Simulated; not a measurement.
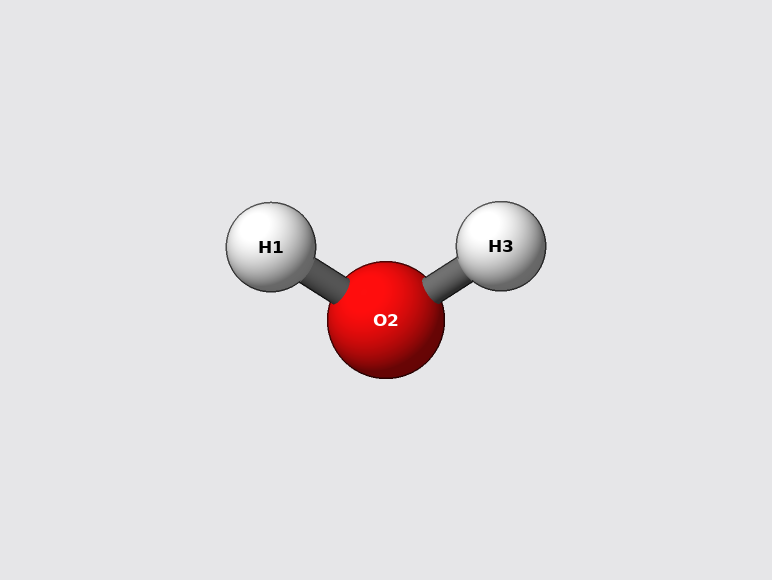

The questions are on Mulliken charges. Computed geometry: PBE0-D4/def2-TZVP optimisation. Level of theory: RKS PBE0-D4/def2-TZVP.

Give the Mulliken charges atom by atom.

```csv
atom,value (e)
H1,0.32
O2,−0.65
H3,0.32
```

Mulliken values depend strongly on the basis set and can even reverse the polarity of a bond.

The PBE0-D4/def2-TZVP vibrational analysis behind this (3 atoms in its input) took 0.45 s of wall time on 4 threads of AMD EPYC 7R13. The host was shared, and the program was a development build.
